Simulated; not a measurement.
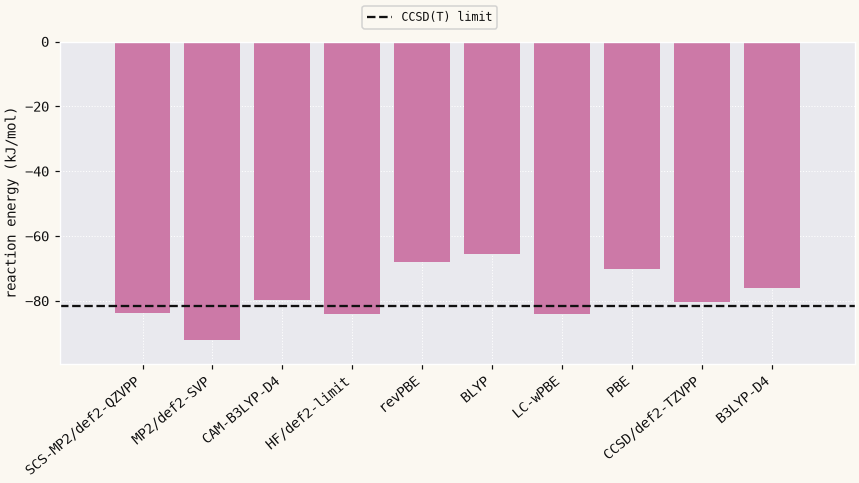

Electronic reaction energy of InAlH₃Cl ([AlH2][InH][Cl]) + SiH₄Se ([SiH3][SeH]) → AlSiH₅Se ([AlH2][Se][SiH3]) + InH₂Cl ([Cl][InH2]) (SMILES in brackets) at several levels (functionals in def2-TZVPP unless a basis is named), isolated molecules at PBE0-D4 triple-zeta geometries, minima by their frequencies, no zero-point or thermal terms. The line is frozen-core CCSD(T) at the basis limit (MP2 extrapolated from triple and quadruple zeta, plus CCSD(T) less MP2 in a smaller set). No dispersion term is added to revPBE, BLYP, LC-wPBE and PBE. The distance of SCS-MP2/def2-QZVPP, MP2/def2-SVP and CCSD/def2-TZVPP to the limit includes basis error. Core potentials past Kr.

### What do zero-point energy and temperature add?

Zero-point change −0.6 kJ/mol; at 298.15 K and 1 bar the CCSD(T) limit plus thermal terms gives an enthalpy of reaction of −83.4 and a free energy of −78.0 kJ/mol (harmonic PBE0-D4 modes, ideal gas).

### Give the values.

```tsv
level	kJ/mol	less CCSD(T) limit
SCS-MP2/def2-QZVPP	−83.8	−2.1
MP2/def2-SVP	−92.2	−10.5
CAM-B3LYP-D4	−79.8	1.8
HF/def2-limit	−84.1	−2.4
revPBE	−68.1	13.6
BLYP	−65.5	16.2
LC-wPBE	−84.1	−2.5
PBE	−70.1	11.5
CCSD/def2-TZVPP	−80.2	1.5
B3LYP-D4	−76.2	5.5
CCSD(T) limit	−81.7	0.0
```

Known limits of this run: no scalar relativity up to krypton; outer-core shells are correlated without core-valence functions, which makes the correlated values less sure; spin-orbit coupling is left out, and with In it can shift these values.
